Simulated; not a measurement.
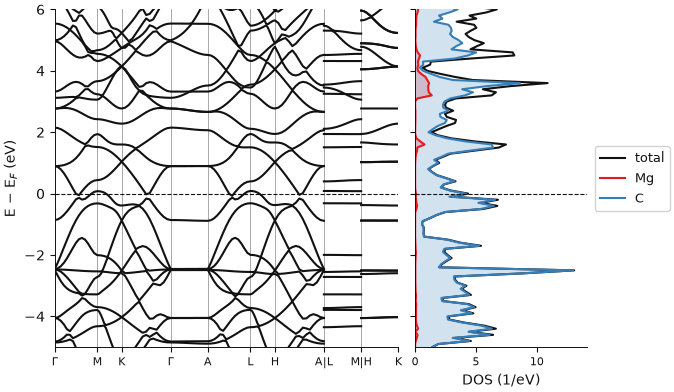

Band structure and density of states of MgC$_{8}$, space group P6/mmm, 9 atoms in the cell. Computed with an electronic-structure code: DFT PBE, scalar-relativistic, plane waves, PAW, no spin polarisation, 9×9×6 k mesh. Energies are counted from the Fermi level. The partial curves are projected on Löwdin-orthogonalised atomic shells.

A metal: bands cross the Fermi level along this path. The last band that the electron count would fill rises to 0.09 eV above the Fermi level at L, leaving holes there, and the next band dips to 0.07 eV below it between A and L, holding electrons: an overlap of 0.16 eV, small enough to call it a semimetal. At M the nearest levels lie 0.32 eV below and 0.08 eV above the Fermi level. The density of states at the Fermi level isn't well fixed here: it changes fast, and within 0.3 eV it runs from 2.1 to 6.8 per eV and cell.

The structure is an invented one, so it need not be a known or stable phase.

Time and hardware: the PBE single point behind this (9 atoms in its input) took 2.3 min of wall time on one thread of Intel Xeon Platinum 8375C (Ice Lake), with a peak memory of 0.96 GiB. The host was shared, so the time is rough. The program was a development build.
